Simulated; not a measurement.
# Al₃CrN₄: single-point calculation

Al₃CrN₄ (8 atoms in the cell), computed with DFT PBE, scalar-relativistic, plane waves, PAW, spin-polarised.

The structure was made by a generator, so it may or may not be a known phase. Figures and captions count atoms from 1; the log counts them from 0 in places.

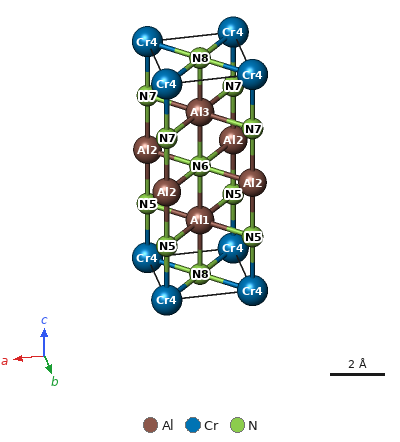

The structure (ball-and-stick view of the cell of the calculation, seen at an oblique angle; atoms are numbered from 1 in the order of the input). An atom can appear more than once, as a periodic image. Near neighbours in the periodic cell (some may lie outside the picture): Al has 6 N at 2.32 Å; Cr has 6 N at 2.32 Å; N has 5 Al at 2.32 Å and 1 Cr at 2.32 Å; N has 6 Al at 2.32 Å; N has 2 Al at 2.32 Å and 4 Cr at 2.32 Å.

Results in brief

- outcome: converged
- space group (tolerance 0.01 Å): P4/mmm (123)
- electrons treated: 43
- free energy: −6528.4407 eV
- Fermi energy: 7.649 eV
- gap on the k-point mesh: none (metallic)
- net moment of the cell: 3.00 μB
- integrated absolute moment: 3.43 μB
- pressure: −42.42 GPa
- largest force (length of the vector): 0.259 eV/Å
- hardware: 1 thread of Intel Xeon @ 2.50GHz (Skylake/Cascade Lake), 189 GiB of memory available, shared host
- wall time: 32 s
- peak memory: 0.45 GiB

Notes

The cell is under a tension of 42 GPa at this level, so it is not at its equilibrium volume.

Input
```yaml
crystal:
  lattice:
    - [3.27847731, 0.0, 0.0]
    - [0.0, 3.27847731, 0.0]
    - [0.0, 0.0, 9.27293414]
  atoms:
    - { symbol: Al, position: [0.5, 0.5, 0.25] }
    - { symbol: Al, position: [0.0, 0.0, 0.5] }
    - { symbol: Al, position: [0.5, 0.5, 0.75] }
    - { symbol: Cr, position: [0.0, 0.0, 0.0], spin: 3.0 }
    - { symbol: "N", position: [0.0, 0.0, 0.25] }
    - { symbol: "N", position: [0.5, 0.5, 0.5] }
    - { symbol: "N", position: [0.0, 0.0, 0.75] }
    - { symbol: "N", position: [0.5, 0.5, 0.0] }
basis:
  ecutwfc: 420
kpoints:
  mp_grid: { grid: [6, 6, 2] }
hamiltonian:
  xc: pbe
scf:
  occupations: { method: gaussian, width: 0.1 }
  lower_state_search: "off"
output:
  forces: true
  stress: true
  eigenvalues: true
  populations: true
magnetization:
  spin_polarized: true
```

Run as:
```bash
dft run input.yaml --threads 1 --pin off --max-ram 2560MiB --backend cpu --events-out ev --progress --plain --runs-dir out
```

Log
```
Engine: dft, x86_64-unknown-linux-gnu
Pseudopotentials: kind: paw
Pseudopotential: Al, paw, valence charge 3, recommended cutoff 420 eV (normal), Al.paw
Pseudopotential: Cr, paw, valence charge 14, recommended cutoff 420 eV (normal), Cr.paw
Pseudopotential: N, paw, valence charge 5, recommended cutoff 420 eV (normal), N.paw
Functional definition: PBE
  parameter kappa = 0.804
  parameter beta = 0.06672455060314922
  exchange = pbe_x(kappa = kappa, mu = beta*pi^2/3)
  correlation = pbe_c(beta = beta)
Crystal: 8 atoms, lattice volume = 99.669 Å³
Basis set: ecut = 420 eV, 1959 PW (Γ), exchange–correlation on 48×48×128 points (8 copies of the dense FFT grid, shifted against one another)
Bands: 31, of which v1, the nominal top of the filled ones, is band 22 counted from 1 (21 counted from 0)
Symmetry: 16 space group operations
Space group: P4/mmm (ITA 123), of the structure as read, at distance tolerance 4.6e-5 Å
Magnetic group: BNS 123.339 (UNI 999), of the structure as read, at distance tolerance 4.6e-5 Å
k-points: 20 of 72
Non-local potential: Al, projectors of the file, l = 0: 2, l = 1: 2, l = 2: 1
Non-local potential: Cr, projectors of the file, l = 0: 3, l = 1: 2, l = 2: 3, l = 3: 1
Non-local potential: N, projectors of the file, l = 0: 2, l = 1: 2, l = 2: 1
PAW form: soft (Blöchl's): semilocal exchange-correlation on the pseudo side does not see the compensation charge
PAW one-centre angular grid: Al, 110 points (default); XC on 64 Gauss nodes
PAW one-centre angular grid: Cr, 590 points (default); XC on 64 Gauss nodes
PAW one-centre angular grid: N, 110 points (default); XC on 64 Gauss nodes
Initial density: superposition of atomic densities (chi_scale 0.1, normalization cell, long waves kept (reshape's long-wave potential 1.00 eV rms))
Starting moments: Σ|m| = 3 μB on 1 of 8 sites
Initial wavefunctions: pseudopotential atomic-orbital guess
Functional: x = pbe(κ = 0.804, μ = 0.2195149727645171), c = pbe(β = 0.06672455060314922)
SCF iter   1: F=—  HF=-6530.842439 eV  |F-HF|=—  |Δ(HF+E_count)|=         —  Δρ=6.06e-2 (↑6.06e-2 ↓3.80e-2)  dr2=2.25e1  dr2_m=1.00e0  M=3.433 μB ∫|m|=3.766 μB  β_m=0.30  ethr=3.10e-3  ⟨swp⟩=7.6  Hψ=5428  notcnv=0  defer=6
preconditioner: auto → Kerker (q_TF=auto, 2.372 Å⁻¹)  [metal: Δε(μ)=0.037 eV  Ē_g=9.330 eV  σ=0.100 eV  W_gap=0.21  n_scr=26 (ndim 8)  ℏωp=22.0 eV  f_vac=0.000  D(μ)=1.89/eV (n_scr^D=4)]
spin=Collinear: Kerker preconditioning applied to the charge; magnetization (m = ρ↑ − ρ↓) channel mixes plain (no charge-response kernel on spin).
SCF iter   2: F=—  HF=-6529.573409 eV  |F-HF|=—  |Δ(HF+E_count)|=    1.27e0  Δρ=3.08e-2 (↑2.74e-2 ↓3.08e-2)  dr2=5.86e0  dr2_m=1.72e-1  M=2.998 μB ∫|m|=3.434 μB  β_m=0.30  ethr=3.10e-3  ⟨swp⟩=2.6  Hψ=2394  notcnv=0  defer=108
SCF iter   3: F=—  HF=-6529.005759 eV  |F-HF|=—  |Δ(HF+E_count)|=   5.68e-1  Δρ=3.45e-2 (↑3.45e-2 ↓1.62e-2)  dr2=7.25e0  dr2_m=2.59e-1  M=3.126 μB ∫|m|=3.711 μB  β_m=0.30  ethr=3.10e-3  ⟨swp⟩=2.2  Hψ=2019  notcnv=0  defer=110
SCF iter   4: F=—  HF=-6528.641238 eV  |F-HF|=—  |Δ(HF+E_count)|=   3.65e-1  Δρ=1.41e-2 (↑1.41e-2 ↓1.30e-2)  dr2=1.52e0  dr2_m=5.30e-2  M=3.000 μB ∫|m|=3.512 μB  β_m=0.30  ethr=3.10e-3  ⟨swp⟩=2.3  Hψ=1826  notcnv=0  defer=116
SCF iter   5: F=—  HF=-6528.484164 eV  |F-HF|=—  |Δ(HF+E_count)|=   1.57e-1  Δρ=8.65e-3 (↑8.65e-3 ↓7.89e-3)  dr2=5.17e-1  dr2_m=3.16e-2  M=3.000 μB ∫|m|=3.475 μB  β_m=0.30  ethr=3.10e-3  ⟨swp⟩=2.0  Hψ=1431  notcnv=0  defer=122
Mixer restart at iter 5: flushing history
spin-set hold released at iteration 5 (the charge has settled, or the pull on large starting moments outlasts its swing): the magnetisation degrees of freedom join the quasi-Newton model from the next iteration; the mixer history was flushed
SCF iter   6: F=—  HF=-6528.475526 eV  |F-HF|=—  |Δ(HF+E_count)|=   8.64e-3  Δρ=5.87e-3 (↑5.02e-3 ↓5.87e-3)  dr2=2.92e-1  dr2_m=1.50e-2  M=3.000 μB ∫|m|=3.451 μB  β_m=0.50  ethr=1.20e-3  ⟨swp⟩=2.0  Hψ=1577  notcnv=0  defer=119
SCF iter   7: F=—  HF=-6528.476719 eV  |F-HF|=—  |Δ(HF+E_count)|=   1.19e-3  Δρ=5.46e-3 (↑5.46e-3 ↓2.86e-3)  dr2=2.42e-1  dr2_m=4.16e-3  M=3.000 μB ∫|m|=3.466 μB  β_m=0.45  ethr=6.80e-4  ⟨swp⟩=2.0  Hψ=1492  notcnv=0  defer=118
SCF iter   8: F=—  HF=-6528.454327 eV  |F-HF|=—  |Δ(HF+E_count)|=   2.24e-2  Δρ=1.33e-3 (↑1.33e-3 ↓1.28e-3)  dr2=7.50e-2  dr2_m=2.29e-4  M=3.000 μB ∫|m|=3.438 μB  β_m=0.57  ethr=5.62e-4  ⟨swp⟩=2.0  Hψ=1474  notcnv=0  defer=117
SCF iter   9: F=—  HF=-6528.442589 eV  |F-HF|=—  |Δ(HF+E_count)|=   1.17e-2  Δρ=1.35e-3 (↑1.07e-3 ↓1.35e-3)  dr2=1.59e-2  dr2_m=6.12e-4  M=3.000 μB ∫|m|=3.428 μB  β_m=0.68  ethr=1.74e-4  ⟨swp⟩=1.2  Hψ=1235  notcnv=0  defer=117
SCF iter  10: F=—  HF=-6528.441315 eV  |F-HF|=—  |Δ(HF+E_count)|=   1.27e-3  Δρ=5.21e-4 (↑5.21e-4 ↓4.90e-4)  dr2=2.72e-3  dr2_m=3.52e-5  M=3.000 μB ∫|m|=3.420 μB  β_m=0.64  ethr=3.70e-5  ⟨swp⟩=2.1  Hψ=1776  notcnv=0  defer=117
SCF iter  11: F=—  HF=-6528.440966 eV  |F-HF|=—  |Δ(HF+E_count)|=   3.48e-4  Δρ=1.78e-4 (↑1.61e-4 ↓1.78e-4)  dr2=1.22e-4  dr2_m=1.07e-5  M=3.000 μB ∫|m|=3.420 μB  β_m=0.82  ethr=6.32e-6  ⟨swp⟩=1.9  Hψ=1357  notcnv=0  defer=118
SCF iter  12: F=—  HF=-6528.440955 eV  |F-HF|=—  |Δ(HF+E_count)|=   1.13e-5  Δρ=9.83e-5 (↑9.83e-5 ↓8.41e-5)  dr2=2.59e-5  dr2_m=1.76e-6  M=3.000 μB ∫|m|=3.422 μB  β_m=0.79  ethr=2.85e-7  ⟨swp⟩=2.1  Hψ=1635  notcnv=0  defer=118
SCF iter  13: F=—  HF=-6528.440745 eV  |F-HF|=—  |Δ(HF+E_count)|=   2.10e-4  Δρ=5.63e-5 (↑5.63e-5 ↓3.25e-5)  dr2=9.05e-6  dr2_m=3.56e-7  M=3.000 μB ∫|m|=3.423 μB  β_m=0.74  ethr=6.02e-8  ⟨swp⟩=2.0  Hψ=1823  notcnv=0  defer=118
SCF iter  14: F=—  HF=-6528.440744 eV  |F-HF|=—  |Δ(HF+E_count)|=   1.37e-6  Δρ=1.45e-5 (↑1.45e-5 ↓1.11e-5)  dr2=6.03e-7  dr2_m=3.51e-8  M=3.000 μB ∫|m|=3.423 μB  β_m=0.87  ethr=2.11e-8  ⟨swp⟩=2.1  Hψ=1539  notcnv=0  defer=118
iter 15 met the thresholds in force, and the SCF goes on: an eigenvalue changes by 0.74 meV, over its tolerance of 0.50 meV (output.eigenvalues, Limitations)
SCF iter  15: F=-6528.440744 eV  HF=-6528.440744 eV  |F-HF|=3.87e-8  |Δ(HF+E_count)|=   1.05e-7  Δρ=3.32e-6 (↑3.32e-6 ↓2.57e-6)  dr2=5.88e-8  dr2_m=9.38e-10  M=3.000 μB ∫|m|=3.423 μB  β_m=0.94  ethr=2.33e-10  ⟨swp⟩=9.8  Hψ=5986  notcnv=0
iter 16 met the thresholds in force, and the SCF goes on: an eigenvalue changes by 0.89 meV, over its tolerance of 0.50 meV (output.eigenvalues, Limitations)
SCF iter  16: F=-6528.440744 eV  HF=-6528.440744 eV  |F-HF|=2.06e-8  |Δ(HF+E_count)|=   7.17e-9  Δρ=2.97e-6 (↑2.97e-6 ↓1.09e-6)  dr2=2.11e-8  dr2_m=9.91e-10  M=3.000 μB ∫|m|=3.423 μB  β_m=1.00  ethr=1.37e-10  ⟨swp⟩=2.0  Hψ=3557  notcnv=0
Mixer restart at iter 16: flushing history
SCF iter  17: F=-6528.440743 eV  HF=-6528.440744 eV  |F-HF|=6.93e-7  |Δ(HF+E_count)|=   9.34e-8  Δρ=1.50e-5 (↑1.50e-5 ↓7.89e-6)  dr2=7.12e-7  dr2_m=1.30e-8  M=3.000 μB ∫|m|=3.423 μB  β_m=1.00  ethr=4.90e-11  ⟨swp⟩=2.0  Hψ=1983  notcnv=0  κ⁻¹=1.0e0(r=1)
SCF iter  18: F=-6528.440744 eV  HF=-6528.440744 eV  |F-HF|=8.14e-9  |Δ(HF+E_count)|=   9.52e-8  Δρ=9.86e-7 (↑9.86e-7 ↓8.85e-7)  dr2=8.80e-9  dr2_m=1.54e-11  M=3.000 μB ∫|m|=3.423 μB  ethr=4.90e-11  ⟨swp⟩=1.4  Hψ=3420  notcnv=0
SCF 1 converged in 18 iterations: F = -6528.440744 eV  dr2 = 8.80e-9
  greatest PAW one-centre occupation: 1.000 electrons in one spin orbital (limit 2), on the Cr atom at site 3 (counted from 0), in its partial waves of l = 0
```

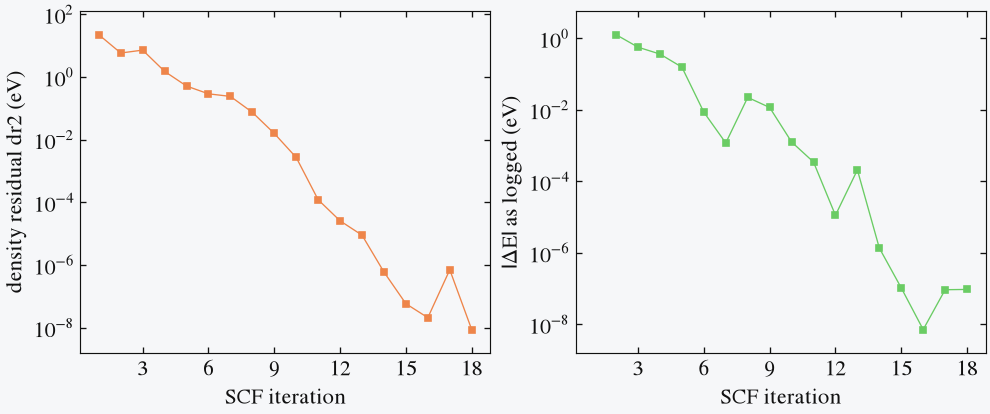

Convergence of the self-consistent field: density residual dr2 and size of the energy change against the SCF iteration. The residual comes down, with one marked jump up, by a factor of about 30, at step 17.

```
SCF converged after 18 iterations
an eigenvalue changed by more than its tolerance at an iteration that met the thresholds in force, so the SCF went on 2 times, its first undamped step at iteration 16: the last check found none over its tolerance
Magnetization: 3.0000 μB (23.0000 up, 20.0000 down)
Absolute magnetization: 3.4254 μB (∫|ρ↑−ρ↓|, with the PAW one-centre terms)
Spin contamination: 0.0754 ħ² per cell (⟨S²⟩ above its minimum at these occupations)
Per-site moments (μB) at R_I (Å): [(0.008878007900159992, 0.9562713331875), (-0.004889548250064155, 0.9562713331875), (0.008878007900160098, 0.9562713331875), (2.748574912398116, 0.9562713331875), (-0.017750745363302785, 0.9562713331875), (-0.007579042838375578, 0.9562713331875), (-0.017750745363302883, 0.9562713331875), (-0.11016974396065098, 0.9562713331875)]
Free energy (F): -6528.440744 eV
Harris-Foulkes:  -6528.440744 eV  (|F-HF|=8.14e-9)
Internal energy: -6528.437645 eV  (E = F + TS)
E sigma→0 (E₀):  -6528.439194 eV
Entropy (-TS):   -0.003099 eV (-0.387 meV/atom)
Fermi energy:    7.648973 eV
--- Per-component energies (eV) ---
  E_band       = -248.062270
  E_kinetic    = 897.029161
  E_local      = -3535.427515  (includes V_loc(G=0)·N_el)
  E_nonlocal   = 284.300958
  E_hartree    = 1491.473132
  E_xc         = -488.418032
  E_vxc        = -556.521657  (∫ρ·V_xc dr)
  E_paw        = -3100.668017  (= ΣΔE_a)
  E_vpaw       = -320.391527  (= ΣTr[D̂ρ^β])
  E_aug_tail   = 0.000740  (compensation charges beyond the density's cutoff)
  E_ewald      = -2076.728071
  E_smearing   = -0.003099  (= −TS)
  E_closure    = 0.000000  (closes the sum)
  Σ components = -6528.440744   (vs F -6528.440744, Δ=0.00e0)
--- Forces (eV/Å), atoms counted from 1 ---
  atom   1  Al     0.00000000     0.00000000    -0.12975694
  atom   2  Al     0.00000000     0.00000000     0.00000000
  atom   3  Al     0.00000000     0.00000000     0.12975694
  atom   4  Cr    -0.00000000     0.00000000     0.00000000
  atom   5  N      0.00000000     0.00000000     0.25903783
  atom   6  N      0.00000000     0.00000000     0.00000000
  atom   7  N      0.00000000     0.00000000    -0.25903783
  atom   8  N      0.00000000     0.00000000     0.00000000
  max |Σ_I F_I| component: 5.55e-17 eV/Å
--- Stress (GPa, compression-positive) ---
      -42.425837       0.000000       0.000000
        0.000000     -42.425837       0.000000
        0.000000       0.000000     -42.422200
  P = ⅓ Tr σ = -42.4246 GPa (-424.246 kbar)
--- Band table (eV; the first three rows and the last of 40) ---
  k-point 0 ↑: bands = ["-65.1132", "-36.4340", "-36.4134", "-36.4134", "-7.1022", "-6.1560", "-6.0306", "-4.9578", "2.5251", "3.8025", "3.8663", "5.4506", "5.4506", "5.6468", "5.6598", "5.6598", "6.4879", "6.4879", "7.2746", "7.2746", "7.2828", "7.3454", "7.3454", "7.4341", "7.9646", "8.2445", "9.8273", "11.0069", "13.2986", "13.5974", "14.5265"]
  k-point 1 ↑: bands = ["-65.1132", "-36.4340", "-36.4134", "-36.4134", "-6.9541", "-6.6654", "-5.3149", "-5.3132", "2.6361", "3.0314", "5.3485", "5.3485", "5.4760", "5.5306", "5.6469", "5.8852", "5.8852", "6.3286", "6.3286", "7.1782", "7.1782", "7.4341", "7.4800", "7.4800", "8.3681", "9.5077", "9.9044", "9.9744", "12.9249", "13.2702", "14.5752"]
  k-point 2 ↑: bands = ["-65.1127", "-36.4333", "-36.4218", "-36.4125", "-6.8688", "-5.9793", "-5.8596", "-4.9205", "2.7659", "3.0085", "3.3060", "4.3237", "5.2223", "5.4911", "5.6885", "5.7555", "5.9528", "6.0205", "6.5934", "6.6508", "6.9341", "7.3171", "7.4345", "8.6747", "8.8005", "9.6674", "10.7289", "11.4714", "13.5092", "14.1420", "14.7738"]
  k-point 19 ↓: bands = ["-61.9859", "-33.3855", "-33.3855", "-33.3320", "-5.1997", "-4.9363", "-4.8696", "-4.8332", "2.4960", "2.4960", "3.1017", "3.1017", "4.5506", "4.5506", "4.5804", "4.5906", "4.8880", "5.1162", "5.3223", "5.3223", "9.5205", "9.5205", "9.9347", "9.9606", "10.1415", "10.2759", "10.2834", "10.8187", "13.9259", "13.9259", "15.3776"]
--- Löwdin populations: 8 sites ---
  site symbol       q [e]    m [muB]
     0     Al      2.1223     0.0267
     1     Al      2.0711    -0.0085
     2     Al      2.1223     0.0267
     3     Cr     12.8978     3.1130
     4      N      5.8745    -0.0205
     5      N      5.8679    -0.0107
     6      N      5.8745    -0.0205
     7      N      5.8722    -0.1308
  spilling = 0.006917 (of n_electrons = 43.000000)
```

File populations.tsv
```
# site	symbol	l	j	q_up	q_dn
# orbitals = lowdin
# n_electrons = 43.000000
# spilling = 0.006917
0	Al	0_3S	-	0.357948	0.339024
0	Al	1_3P	-	0.716548	0.708756
1	Al	0_3S	-	0.338286	0.339428
1	Al	1_3P	-	0.693033	0.700394
2	Al	0_3S	-	0.357948	0.339024
2	Al	1_3P	-	0.716548	0.708756
3	Cr	0_3S	-	0.995150	0.995394
3	Cr	0_4S	-	0.217652	0.180808
3	Cr	1_3P	-	2.995493	2.996022
3	Cr	2_3D	-	3.797087	0.720206
4	N	0_2S	-	0.791619	0.791476
4	N	1_2P	-	2.135391	2.155990
5	N	0_2S	-	0.787666	0.787638
5	N	1_2P	-	2.140933	2.151693
6	N	0_2S	-	0.791619	0.791476
6	N	1_2P	-	2.135391	2.155990
7	N	0_2S	-	0.807795	0.811892
7	N	1_2P	-	2.062905	2.189570
```

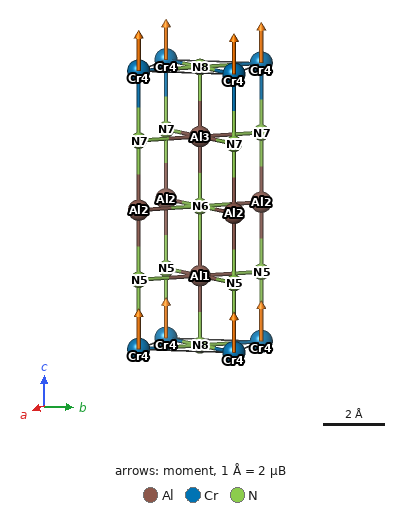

Magnetic moments of the sites as orange arrows (ball-and-stick view of the cell of the calculation, seen slightly off an axis; atoms are numbered from 1 in the order of the input); small moments hardly show. The run is collinear, so the axis drawn is arbitrary. Site moments: Cr4 (2.75 μB); N8 (−0.11 μB). They are counted near the atoms and needn't add up to the moment of the cell.

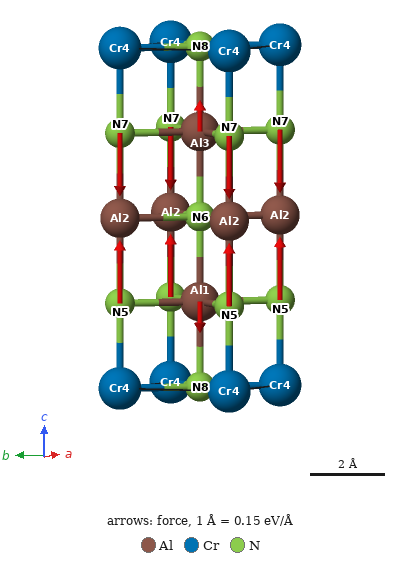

Forces on the atoms as red arrows (ball-and-stick view of the cell of the calculation, seen at an oblique angle; atoms are numbered from 1 in the order of the input). The largest act on N5, N7 (0.26 eV/Å); Al1, Al3 (0.13 eV/Å). The geometry is not a stationary point of this energy.
